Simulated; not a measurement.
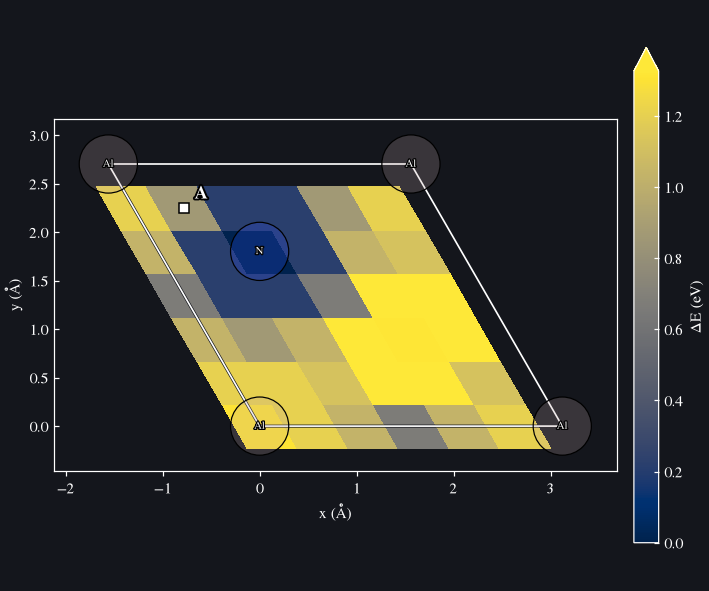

Se on a two-dimensional sheet of AlN of the honeycomb type (8 atoms of substrate and one adsorbate in a 2 × 2 cell). 
- Se is moved over the surface cell; relaxed at each place: the height of the adsorbate's atoms; substrate rigid; the origin of the map has the adsorbate above Al1.
- Places are given modulo a cell vector. The map is drawn in real space over the plane of the surface.
- Grid: 6 × 6 points; 10 points were computed and 26 follow by symmetry.
- Places are given in fractions of the 1 × 1 surface cell.
- Energies are in eV, from the lowest grid point.
- Energies and slopes of some neighbouring points disagree (a jump in structure or state, or too coarse a mesh). The magnetic moment jumps between some neighbouring points.
- Theory: DFT PBE+D3(BJ), scalar-relativistic, plane waves, PAW. Settings: cutoff 420 eV, k-mesh 6×6×1, gaussian smearing 0.05 eV, spin-polarised.

In the figure: one coloured cell a grid point, labelled circles for the atoms of the top layer, the outline of one cell of the plane, one colour for all values above the top of the scale, the point A.

> Is A at rest? If not, where is it pushed?

A, at (1/6, 5/6) of the cell vectors, is not a stationary point. The computed force is 2 eV/Å in the plane, pointing down and right in the picture (components 1.7 and −1.0 eV/Å).

PAW datasets: the set soft_1.

Time and hardware: the run behind this (9 atoms in its input) took 50 min of wall time on one thread of Intel Xeon Platinum 8259CL (Skylake/Cascade Lake). The command was `dft run input.yaml --threads 1 --pin off --max-ram 3072MiB --backend cpu --events-out ev --progress --plain --runs-dir out`. The host was shared with other jobs. The program was a development build.
